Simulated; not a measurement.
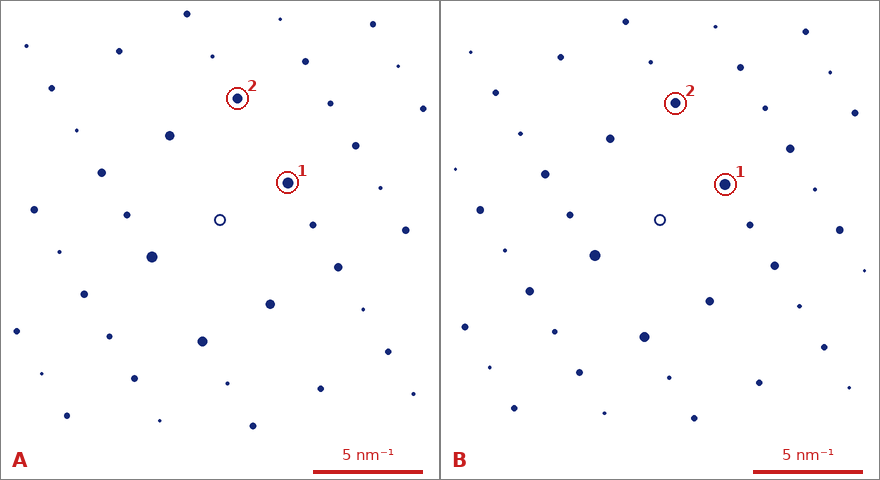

Kinematic electron diffraction patterns (300 kV, B = 0.5 Å², same scale) along [011] of the run's own cell, for the start and the end of one relaxation of LiPbO3 with the program, DFT, PAW plane waves, pbesol. k mesh 5×5×5. The start is a generated model structure, and the relaxation ends in the nearest stationary point of its symmetry, not necessarily the ground state. Spot 1 is 0 -1 1 and spot 2 is 2 -1 1 in both.

Start structure:

```
Pb O Li
1.0
     5.54937    0.00000    0.00000
    -2.77469    4.80590    0.00000
    -2.77469    1.60197    4.94679
Pb O Li
2 6 2
Direct
  0.00130 0.99870 0.00390
  0.50130 0.49870 0.50390
  0.12030 0.27420 0.21030
  0.72580 0.63580 0.21030
  0.36420 0.87970 0.21030
  0.22580 0.37970 0.71030
  0.86420 0.77420 0.71030
  0.62030 0.13580 0.71030
  0.28200 0.71800 0.84600
  0.78200 0.21800 0.34600
```

Which pattern belongs to the start structure, and which to the relaxed one?

Answer. B is the start: its cell gives d(1) = 2.937 Å, d(2) = 1.846 Å and an angle of 53.8°. A is the relaxed structure, with d(1) = 2.818 Å (-4.0 %), d(2) = 1.774 Å (-3.9 %) and 53.1°.

Name reflections whose intensity changes strongly on relaxation.

Answer. 0 2 -2 goes from 40 to 21 % of the strongest spot; 2 0 0 goes from 36 to 62 % of the strongest spot.

Summarise the relaxation behind the change.

Answer. The volume changed by -10.1 % to 11.86 Å³ an atom; with the mean shift removed, the atoms moved by up to 0.27 Å relative to the cell; the space group stayed R3c (No. 161); the free energy fell by 90 meV an atom. Relaxed cell: a = 5.391 Å, b = 5.391 Å, c = 5.648 Å, α = 61.49°, β = 118.51°, γ = 120.00°.

The run behind this (10 atoms in its input) took 3.4 min of wall time on 2 threads of Arm Neoverse N1, with a peak memory of 0.49 GiB. Command: `dft run input.yaml --threads 2 --pin off --max-ram 2560MiB --backend cpu --events-out ev --progress --plain --runs-dir out`. The host was shared with other jobs. The program was a development build.
